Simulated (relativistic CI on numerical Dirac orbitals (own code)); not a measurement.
# Run report: Nd³⁺, relativistic CI calculation

Nd³⁺. Computed at this level: Dirac-Coulomb-Breit CI, KLI orbitals optimised for each configuration, model QED (radiative potential, 1s self-energy scaled to tabulated hydrogen-like ionisation energies), valence Slater integrals scaled by 0.7, multiplet model of photoemission in the sudden approximation in a parametric crystal field (relativistic CI on numerical Dirac orbitals, in-house).

### The input
```
atom Nd  Z=60  charge=3  electrons=57
nucleus A=142  rms_radius_fm=4.9123
hamiltonian dirac-coulomb  breit=on  qed=on  c_scale=1
orbitals kli  potential=per-configuration
slater_scale 0.7
correlation none
mixing on
configurations
  [Xe] 4f3
  [Xe] 4f2
end
photoemission 4f valence T=300 lorentz=0.1 gauss=0.3
crystal_field D3d B20=1150 B40=440 B43=-690 B60=570 B63=330 B66=100
```

The program writes its results to a structured record and prints no log; tables and figures of this report are taken from that record.

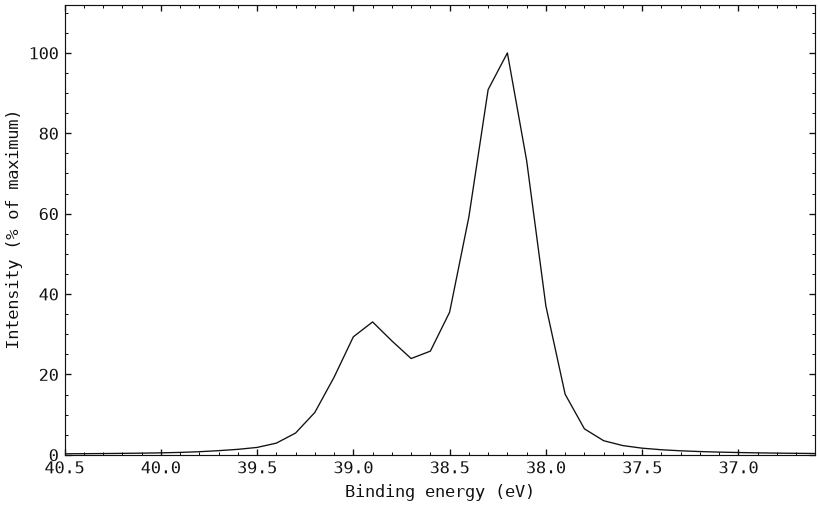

Figure 1. 4f valence photoemission of Nd IV (Nd³⁺), [Xe] 4f³, in a field of D3d symmetry with B20 = 1,150, B40 = 440, B43 = −690, B60 = 570, B63 = 330, B66 = 100 cm⁻¹ (Wybourne parameters). Multiplet model: relativistic Dirac–Coulomb–Breit theory, one configuration a step, Slater integrals scaled by 0.7, 300 K, Voigt broadening (Lorentzian 0.1 eV, Gaussian 0.3 eV full widths), computed with a radial Dirac CI code. The main maxima lie at 38.2 eV (100) and 38.9 eV (33), heights in % of the largest; the centroid is at 38.4 eV. The ground state has S = 1.47.

### Results in brief

| quantity | value |
| --- | --- |
| outcome | converged |
| hardware | 1 CPU thread, shared host |

### Notes

To bear in mind: free-ion energies without screening by ligands, so binding energies differ from solids by tens of eV.
